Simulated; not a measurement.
# CH₆Cl₂InP: single-point calculation

- system: CH₆Cl₂InP, multiplicity 2
- method: UKS wB97X-V/STO-3G

The geometry comes from this level: PBE0-D4/def2-TZVP.

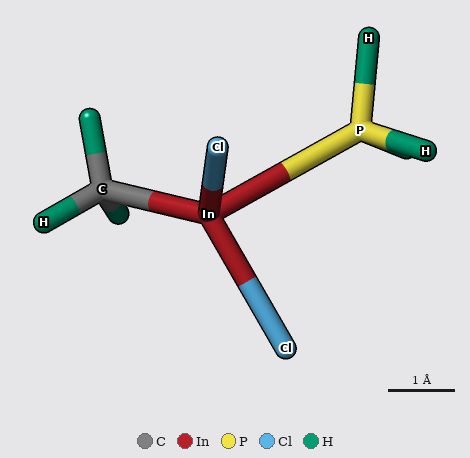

Fig. 1: The structure as given in the input (stick view, seen at an oblique angle). Sticks mark near contacts. Bond lengths as drawn: Cl–In 2.36 Å, C–H 1.09 Å, C–In 2.13 Å, H–P 1.41 Å and In–P 2.75 Å.

Input file:
```yaml
crystal:
  periodic: [false, false, false]
  atoms:
    - {symbol: C, position_ang: [-2.075963, 0.146952, 0.717033]}
    - {symbol: In, position_ang: [-0.546453, 0.332516, -0.757726]}
    - {symbol: P, position_ang: [1.935161, -0.406366, 0.172577]}
    - {symbol: Cl, position_ang: [-0.310018, -1.228590, -2.513616]}
    - {symbol: Cl, position_ang: [0.350767, 2.430066, -1.367097]}
    - {symbol: H, position_ang: [-3.032372, 0.418029, 0.269923]}
    - {symbol: H, position_ang: [-1.866274, 0.817074, 1.550089]}
    - {symbol: H, position_ang: [-2.124296, -0.883052, 1.069020]}
    - {symbol: H, position_ang: [2.616146, 0.288396, 1.193598]}
    - {symbol: H, position_ang: [2.867660, -0.245484, -0.868617]}
    - {symbol: H, position_ang: [2.251041, -1.726440, 0.555318]}
basis:
  gaussian: {orbitals: STO-3G, point_charges: [{charge: 1.00, position_ang: [6.137, 0.267, -0.631]}]}
magnetization: {spin_polarized: true, initial_magnetization: 1}
hamiltonian: {xc: {name: wB97X-V}}
output: {forces: true}
```

Run on 8 threads of Arm Neoverse V1, 23 GiB of memory available, shared host.

Launch command:
```bash
dft run in.yaml --threads 8 --pin off --events-out ev --progress --plain --max-ram 18278MiB
```

What the program printed:
```
Error: a molecule whose nuclei and cores have a total charge of 110 cannot have a net charge of 0 together with 1 unpaired electrons
```

What the run reported:

| quantity | value |
| --- | --- |
| outcome | refused by the program |

A setting was made wrong on purpose: the charge and multiplicity don't fit the number of electrons. The program refused the input: “a molecule whose nuclei and cores have a total charge of 110 cannot have a net charge of 0 together with 1 unpaired electrons”

Cost: the run behind this (11 atoms in its input) lasted 0.05 s of wall time on 8 threads of Arm Neoverse V1. The machine was shared with other jobs. The program was a development build.
